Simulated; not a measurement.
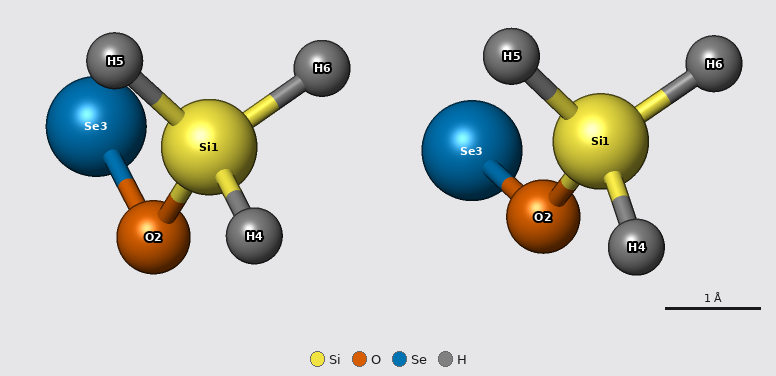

Two geometries of SiH3SeO (charge −1), drawn at one scale. One is the start of a relaxation, the other its converged end. A ball-and-stick model, seen from a free direction.

Method: RKS PBE0-D4/def2-TZVPD. Settings: force threshold 0.005 eV/Å; at most 200 steps.

Q: Which one is relaxed?

A: The left one is the relaxed one. Over 6 geometry steps the energy falls by 19.4 kJ/mol. Largest force component: 1.5 eV/Å at the start, 0.0012 eV/Å at the end. The atom that moves furthest after the best rigid fit is Se3 (0.38 Å). By element the largest moves are Se 0.38 Å, O 0.22 Å, H 0.18 Å, Si 0.10 Å. Among the contacts that change: Si1–Se3 3.193 → 2.831 Å, O2–Se3 1.947 → 1.906 Å, Si1–O2 1.585 → 1.623 Å, Si1–H4 1.473 → 1.510 Å. Among the angles between lasting bonds that change: Si1–O2–Se3 129.1° → 106.4°, O2–Si1–H4 100.9° → 106.0°, H4–Si1–H5 109.6° → 105.8°.

Timing: the PBE0-D4/def2-TZVPD relaxation behind this (6 atoms in its input) needed 38 s of wall time on 2 threads of Arm Neoverse V1. Launch command: `dft run in.yaml --threads 2 --pin off --events-out ev --progress --plain --max-ram 4352MiB`. The host was shared with other jobs. The program was a development build.
